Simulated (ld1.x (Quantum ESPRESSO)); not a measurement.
# Run report: At, pseudopotential generation

Astatine (At, Z = 85), core [Xe] 4f14 5d10, reference valence 6s2 6p4.5 (an ion of charge +0.5), valence charge 7. Level asked for: ultrasoft potential, revPBE, scalar-relativistic, made with ld1.x (Quantum ESPRESSO) 7.5.

## Input file
```
 &input
   title='At', zed=85., rel=1, dft='REVPBE', iswitch=3,
   config='[Xe] 4f14 5d10 6s2 6p4.5 6d-2',
   nld=3, rlderiv=2.00, eminld=-4.0, emaxld=5.0, deld=0.02
 /
 &inputp
   pseudotype=3, tm=.true., lloc=-1, rcloc=1.55,
   nlcc=.false.,
   which_augfun='PSQ', rmatch_augfun=1.20,
   file_pseudopw='At.UPF', file_wfcaegen='ae.wfc', file_wfcncgen='nc.wfc', file_beta='beta', file_chi='chi', file_wfcusgen='us.wfc'
 /
5
6S  1  0   2.00   0.00  1.20  1.65  0.0
6S  1  0   0.00   2.95  1.20  1.65  0.0
6P  2  1   4.50   0.00  1.70  1.80  0.0
6P  2  1   0.00  -0.30  1.70  1.80  0.0
6D  3  2  -2.00   0.05  1.60  1.85  0.0
 &test
   configts(1)='6s2 6p4.5'
 /
```

Command:
```bash
ld1.x < At.in > At.out
```

## The program's output
```
     Program LD1 v.7.5

     !!!!!!!!!!!!!!!!!!! WARNING !!!!!!!!!!!!!!!!!!!!!!!
     Message from routine ld1_readin:
     US requires at least two energies per channel 6D
     !!!!!!!!!!!!!!!!!!!!!!!!!!!!!!!!!!!!!!!!!!!!!!!!!!!
     --------------------------- All-electron run ----------------------------

     At
     scalar relativistic calculation

     atomic number is 85.00
     dft =REVPBE   lsd =0 sic =0 latt =0  beta=0.20 tr2=1.0E-14
     Exchange-correlation= REVPBE
                           (   1   4   4   4   0   0   0)
     mesh =1285 r(mesh) = 100.21809 a.u. xmin = -7.00 dx = 0.01250
     1 Ry =  13.60569312 eV, c = 137.03599908

     n l     nl                  e(Ry)          e(Ha)          e(eV)
     1 0     1S 1( 2.00)     -7052.2890     -3526.1445    -95951.2806
     2 0     2S 1( 2.00)     -1278.7541      -639.3770    -17398.3356
     2 1     2P 1( 6.00)     -1087.1526      -543.5763    -14791.4653
     3 0     3S 1( 2.00)      -312.2426      -156.1213     -4248.2767
     3 1     3P 1( 6.00)      -257.9062      -128.9531     -3508.9925
     4 0     4S 1( 2.00)       -73.7896       -36.8948     -1003.9587
     4 1     4P 1( 6.00)       -56.0025       -28.0013      -761.9532
     3 2     3D 1(10.00)      -205.1521      -102.5760     -2791.2365
     5 0     5S 1( 2.00)       -14.0240        -7.0120      -190.8057
     5 1     5P 1( 6.00)        -8.9024        -4.4512      -121.1232
     4 2     4D 1(10.00)       -36.2348       -18.1174      -492.9998
     4 3     4F 1(14.00)       -14.6097        -7.3049      -198.7753
     5 2     5D 1(10.00)        -3.2271        -1.6135       -43.9065
     6 0     6S 1( 2.00)        -1.7220        -0.8610       -23.4285
     6 1     6P 1( 4.50)        -0.7643        -0.3822       -10.3992

     final scf error:  5.1E-15 reached in  26 iterations

     Etot =  -45736.436580 Ry,  -22868.218290 Ha, -622275.920642 eV

     Ekin =   52290.066801 Ry,   26145.033400 Ha,  711442.602275 eV
     Encl = -114613.791365 Ry,  -57306.895682 Ha,-1559400.072971 eV
     Eh   =   17410.192886 Ry,    8705.096443 Ha,  236877.741619 eV
     Exc  =    -822.904902 Ry,    -411.452451 Ha,  -11196.191565 eV

     normalization and overlap integrals

     s(1S/1S) =  1.000000  <r> =   0.0153  <r2> =    0.0003  r(max) =   0.0093
     s(2S/2S) =  1.000000  <r> =   0.0643  <r2> =    0.0049  r(max) =   0.0541
     s(2P/2P) =  1.000000  <r> =   0.0588  <r2> =    0.0042  r(max) =   0.0454
     s(3S/3S) =  1.000000  <r> =   0.1658  <r2> =    0.0315  r(max) =   0.1526
     s(3P/3P) =  1.000000  <r> =   0.1685  <r2> =    0.0329  r(max) =   0.1545
     s(4S/4S) =  1.000000  <r> =   0.3632  <r2> =    0.1488  r(max) =   0.3438
     s(4P/4P) =  1.000000  <r> =   0.3884  <r2> =    0.1713  r(max) =   0.3614
     s(3D/3D) =  1.000000  <r> =   0.1528  <r2> =    0.0273  r(max) =   0.1265
     s(5S/5S) =  1.000000  <r> =   0.7886  <r2> =    0.6957  r(max) =   0.7370
     s(5P/5P) =  1.000000  <r> =   0.8950  <r2> =    0.9011  r(max) =   0.8248
     s(4D/4D) =  1.000000  <r> =   0.4064  <r2> =    0.1903  r(max) =   0.3706
     s(4F/4F) =  1.000000  <r> =   0.4177  <r2> =    0.2071  r(max) =   0.3270
     s(5D/5D) =  1.000000  <r> =   1.1216  <r2> =    1.4445  r(max) =   0.9703
     s(6S/6S) =  1.000000  <r> =   1.9386  <r2> =    4.2283  r(max) =   1.7029
     s(6P/6P) =  1.000000  <r> =   2.5472  <r2> =    7.4024  r(max) =   2.1594

     ------------------------ End of All-electron run ------------------------

     --------------------- Generating US pseudopotential ---------------------

      Generating local potential from pseudized AE potential:
      Matching radius rcloc =   1.5500

      Local pseudo, rcloc= 1.541 Estimated cut-off energy=    10.51 Ry
      Wfc-us  6S rcutus= 1.661  Estimated cut-off energy=    15.84 Ry
      Wfc-us  6S rcutus= 1.661  Estimated cut-off energy=    22.98 Ry
      Wfc-us  6P rcutus= 1.790  Estimated cut-off energy=    22.05 Ry
      Wfc-us  6P rcutus= 1.790  Estimated cut-off energy=    22.54 Ry
      Wfc-us  6D rcutus= 1.836  Estimated cut-off energy=    63.49 Ry

     Q pseudized with Bessel functions
     Expected ecutrho=     275.7276 due to l1=  2   l2=  2

       Warning: n=2, l=1 expected 0 nodes, found 1
       Setting wfc to zero for this iteration
       (This warning will only be printed once per wavefunction)

       Zero norm: self consistency problem; state:  2 (l=  1, j=0.0)

 %%%%%%%%%%%%%%%%%%%%%%%%%%%%%%%%%%%%%%%%%%%%%%%%%%%%%%%%%%%%%%%%%%%%%%%%%%%%%%
     Error in routine chargeps (1):
     negative rho
 %%%%%%%%%%%%%%%%%%%%%%%%%%%%%%%%%%%%%%%%%%%%%%%%%%%%%%%%%%%%%%%%%%%%%%%%%%%%%%

     stopping ...
```

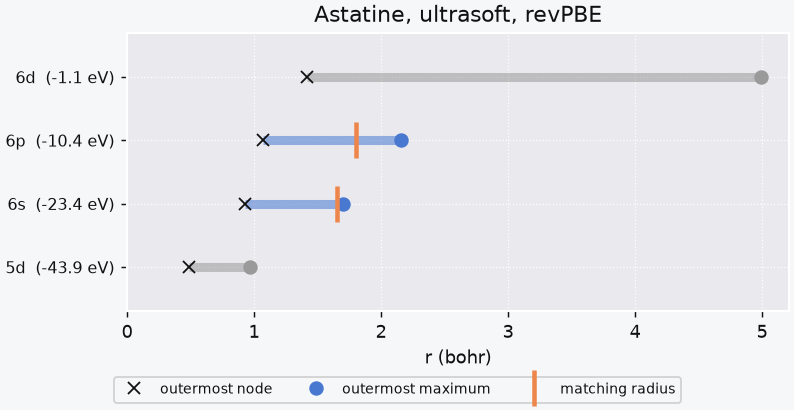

Fig. 1: Outer shells of the all-electron reference atom: each bar runs from the outermost node (or the nucleus) to the outermost maximum of u(r); the tick is the radius chosen for the pseudo-wave. Shells without a tick have no pseudo-wave of their own. Levels, nodes and maxima are from ld1.x, scalar-relativistic.

- Radii against the shells: 6s: 1.65 bohr, between node and maximum; 6p: 1.80 bohr, between node and maximum.

## What the run reported

```tsv
quantity	value
outcome	ended with an error
hardware	1 CPU thread, shared host
```

## What went wrong

The generator stopped with the message “chargeps: negative rho”. In words: the spherical valence density built from the smooth waves and the augmentation charge turned negative at some radius.

The run behind this lasted 0.17 s of wall time on one thread (processor not recorded).
